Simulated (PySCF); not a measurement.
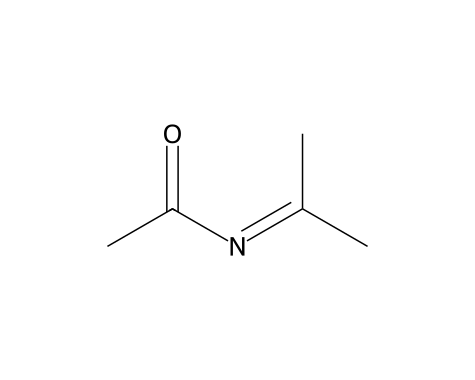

A structural formula.

> Transcribe the drawing into SMILES.

CC(=O)N=C(C)C

> What is the molecular formula?

C5H9NO.

> An optimisation with GFN2-xTB gave a structure of which point group?

C1.

The parts below concern this one geometry. Atoms keep their numbers from picture to picture. Computed geometry: GFN2-xTB optimisation. No frequency run is at hand to confirm it as a minimum.

## Electronic properties

No frequency run is at hand to confirm it as a minimum. Properties computed with PBE0/def2-SVPD, gas phase (PySCF 2.14.0). Excitations: vertical, linear response.

Predict the main results.

- dipole moment: 4.31 D
- HOMO energy (Kohn–Sham orbital): −7.08 eV
- LUMO energy (Kohn–Sham orbital): −0.60 eV
- HOMO–LUMO gap: 6.48 eV
- mean static polarisability: 73.4 bohr³
- lowest vertical singlet excitation: 4.72 eV
- its oscillator strength: 0.003
- brightest of the 6 lowest singlets: 6.96 eV
- its oscillator strength: 0.13

## Charges

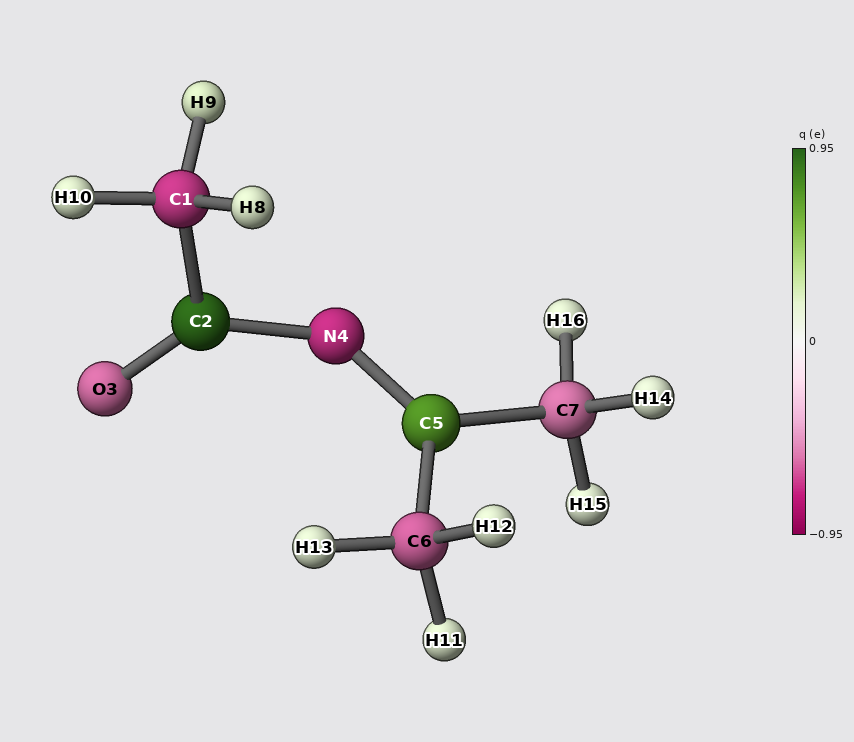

Atoms are coloured by their ESP-fitted charges. No frequency run is at hand to confirm it as a minimum. Properties computed with PBE0/pcSseg-1, gas phase (PySCF 2.14.0).

> Which atom carries the highest charge (most positive or least negative)?

C2 (0.90 e).

> And the lowest?

N4 (−0.71 e).

Give the ESP-fitted charges atom by atom.

```json
{"atom": "C1", "value (e)": "−0.69"}
{"atom": "C2", "value (e)": "0.90"}
{"atom": "O3", "value (e)": "−0.57"}
{"atom": "N4", "value (e)": "−0.71"}
{"atom": "C5", "value (e)": "0.73"}
{"atom": "C6", "value (e)": "−0.60"}
{"atom": "C7", "value (e)": "−0.55"}
{"atom": "H8", "value (e)": "0.18"}
{"atom": "H9", "value (e)": "0.20"}
{"atom": "H10", "value (e)": "0.17"}
{"atom": "H11", "value (e)": "0.17"}
{"atom": "H12", "value (e)": "0.16"}
{"atom": "H13", "value (e)": "0.16"}
{"atom": "H14", "value (e)": "0.14"}
{"atom": "H15", "value (e)": "0.15"}
{"atom": "H16", "value (e)": "0.16"}
```

## Bond orders

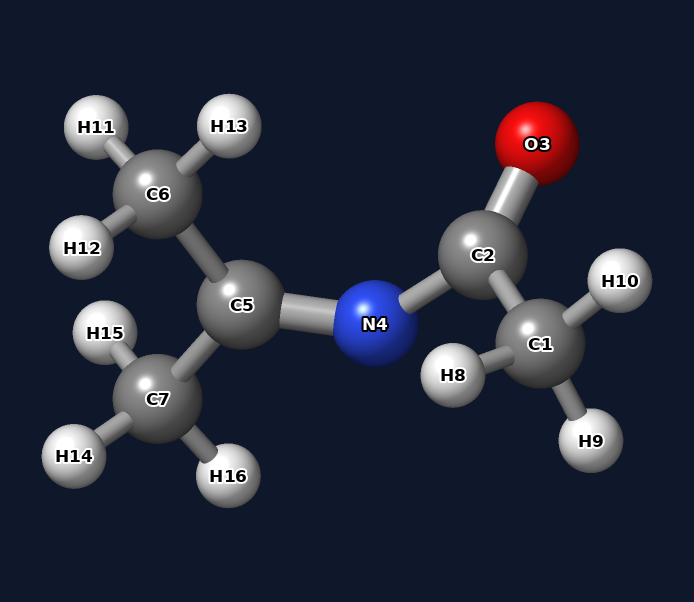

The thickness of each stick grows with its Mayer bond order. No frequency run is at hand to confirm it as a minimum. Level of theory: PBE0/pcSseg-1 (PySCF 2.14.0).

List the Mayer bond orders of C1–C2, C2–O3, C2–N4, N4–C5, C5–C6, C5–C7 (bonds between heavy atoms, one of each equivalent set).

```tsv
bond	Mayer order	length (Å)
C1–C2	0.99	1.516
C2–O3	1.98	1.210
C2–N4	1.07	1.359
N4–C5	1.91	1.256
C5–C6	1.03	1.499
C5–C7	1.02	1.494
```

Wall times with 16 atoms in the input: PBE0/pcSseg-1 NMR shielding, 20 s; TDDFT PBE0/def2-SVPD, 29 s. They ran on one thread of Arm Neoverse V2. This isn't a like-for-like benchmark. The hosts were shared with other jobs.
